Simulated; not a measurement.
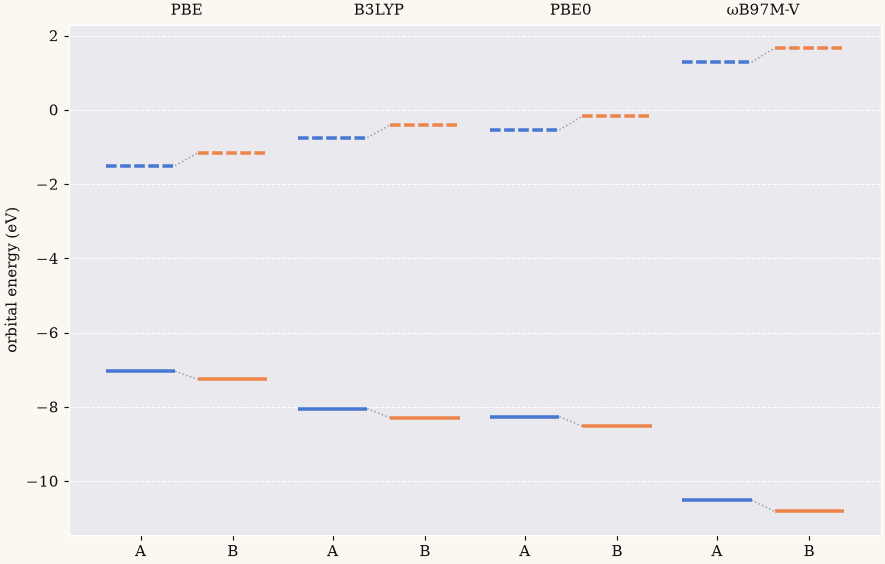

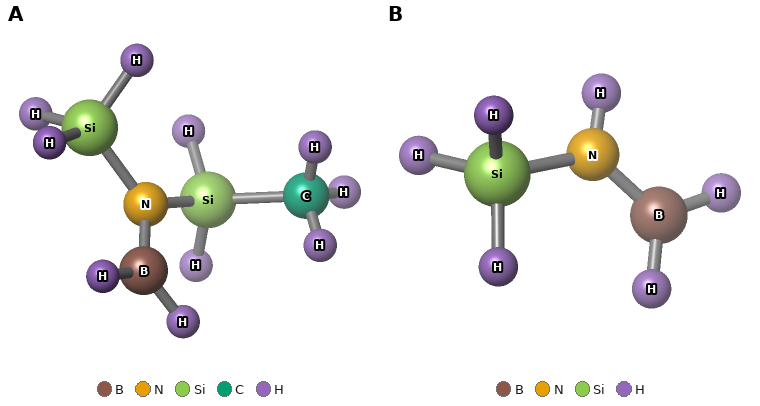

One change: A, CH₁₀BNSi₂ (SMILES BN([SiH3])[SiH2]C), becomes B, BSiNH₆ (SMILES BN[SiH3]). CH₅Si (bound through Si) on N is replaced by H. HOMO (solid) and LUMO (dashed) computed in def2-TZVPP at PBE0-D4/def2-TZVP geometries, both minima by their frequencies, gas phase. Empty levels above zero depend strongly on the basis.

**What does the change do to HOMO and LUMO?**

PBE: the HOMO falls by 0.22 eV, the LUMO rises by 0.35 eV, and the separation goes from 5.54 to 6.11 eV. B3LYP: the HOMO falls by 0.25 eV, the LUMO rises by 0.35 eV, and the separation goes from 7.30 to 7.89 eV. PBE0: the HOMO falls by 0.26 eV, the LUMO rises by 0.37 eV, and the separation goes from 7.72 to 8.35 eV. ωB97M-V: the HOMO falls by 0.30 eV, the LUMO rises by 0.38 eV, and the separation goes from 11.79 to 12.48 eV.

**Do the functionals agree on the effect?**

They agree on the direction for both levels; the HOMO shift lies between −0.30 and −0.22 eV and the LUMO shift between 0.35 and 0.38 eV, while the separations themselves differ by up to 6.4 eV between functionals.

Known limits of this run: one conformer of each flexible molecule.
